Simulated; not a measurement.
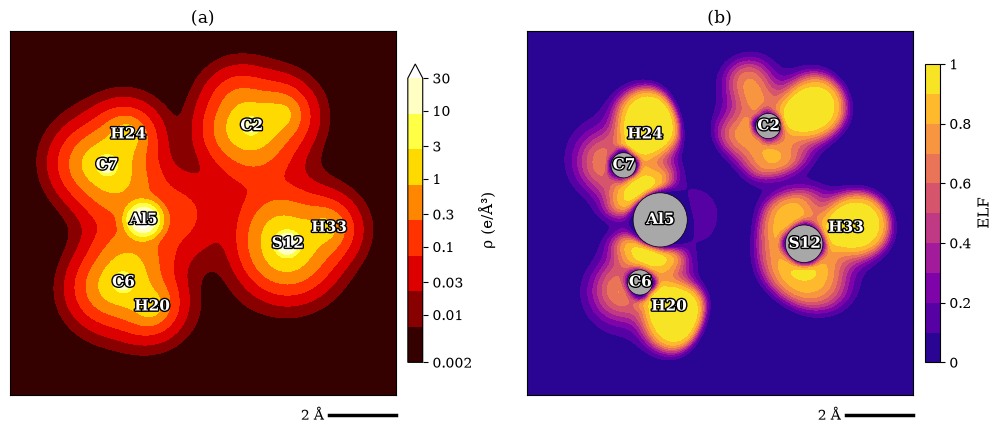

C₆H₂₁Al₃S₃ ((Me2Al-mu-SH)3). (a) electron density; (b) electron localisation function on the plane of atoms Al5, C7 and H24. Grey discs cover the atomic cores in the ELF map.

Geometry: PBE-D4/def2-SVP.

Method: RKS PBE0-D4/def2-TZVP.

The calculation's input:

```
crystal:
  periodic: [false, false, false]
  atoms:
    - {symbol: Al, position_ang: [-0.812619, 1.564214, -1.420338]}
    - {symbol: C, position_ang: [0.589218, 0.830568, -2.596623]}
    - {symbol: C, position_ang: [-1.895442, 3.114162, -1.964584]}
    - {symbol: S, position_ang: [-2.298340, -0.192278, -0.781845]}
    - {symbol: Al, position_ang: [-1.113672, -2.125130, 0.000482]}
    - {symbol: C, position_ang: [-1.907503, -2.573464, 1.744782]}
    - {symbol: C, position_ang: [-0.986608, -3.254686, -1.605907]}
    - {symbol: S, position_ang: [1.153310, -1.563224, 0.515165]}
    - {symbol: Al, position_ang: [1.609686, 0.518452, 1.573833]}
    - {symbol: C, position_ang: [1.211155, 0.185367, 3.470436]}
    - {symbol: C, position_ang: [3.308728, 1.170134, 0.817213]}
    - {symbol: S, position_ang: [-0.094285, 2.044358, 0.812998]}
    - {symbol: H, position_ang: [1.377866, 1.591084, -2.783925]}
    - {symbol: H, position_ang: [1.097519, -0.075184, -2.209178]}
    - {symbol: H, position_ang: [0.161111, 0.564658, -3.587222]}
    - {symbol: H, position_ang: [-2.666444, 3.386905, -1.214998]}
    - {symbol: H, position_ang: [-2.419218, 2.907246, -2.922353]}
    - {symbol: H, position_ang: [-1.262930, 4.013130, -2.130159]}
    - {symbol: H, position_ang: [-2.694122, 0.340950, 0.408932]}
    - {symbol: H, position_ang: [-1.790149, -1.754997, 2.486913]}
    - {symbol: H, position_ang: [-1.429384, -3.477257, 2.178910]}
    - {symbol: H, position_ang: [-2.993806, -2.787474, 1.656229]}
    - {symbol: H, position_ang: [-1.992681, -3.588301, -1.938007]}
    - {symbol: H, position_ang: [-0.520776, -2.721000, -2.461424]}
    - {symbol: H, position_ang: [-0.381122, -4.165949, -1.415102]}
    - {symbol: H, position_ang: [1.609409, -1.293404, -0.739874]}
    - {symbol: H, position_ang: [1.910041, -0.560216, 3.905621]}
    - {symbol: H, position_ang: [1.302074, 1.114489, 4.072596]}
    - {symbol: H, position_ang: [0.180776, -0.201090, 3.620556]}
    - {symbol: H, position_ang: [3.577454, 2.169936, 1.221774]}
    - {symbol: H, position_ang: [4.149508, 0.486758, 1.062715]}
    - {symbol: H, position_ang: [3.267301, 1.261863, -0.288844]}
    - {symbol: H, position_ang: [0.753915, 3.069370, 0.511219]}
basis:
  gaussian: {orbitals: def2-TZVP, initial_orbitals: start.molden}
hamiltonian: {xc: pbe0, dispersion: d4}
scf: {omitted_lower_state_checks: [starts]}
output: {orbitals: {seedname: orbitals}}
```

Launched as:

```sh
dft run in.yaml --threads 4 --pin off --events-out ev --progress --plain --max-ram 6963MiB
```

### What do the fields say about this system?

- The section cuts through C, Al, S and H sites.
- C–Al (1.97 Å): ρ is about 0.71 e/Å³ halfway; the ELF peaks at about 0.95 between the atoms, as expected for a polar covalent bond.
- C–H (1.11 Å): ρ at the midpoint is about 1.8 e/Å³; the ELF climbs to about 1 towards the hydrogen, as it does in any bond to H: an ordinary covalent bond to hydrogen.
- S–H (1.36 Å): the density is about 1.4 e/Å³ at the midpoint; the ELF climbs to about 1 towards the hydrogen.
- The ELF also peaks beside S12, away from the bonds: lone-pair regions.

Time and hardware: the PBE0-D4/def2-TZVP single point behind this (33 atoms in its input) took 40 s (wall time) on 4 threads of Arm Neoverse V1. The host was shared, so the time is rough. The program was a development build.
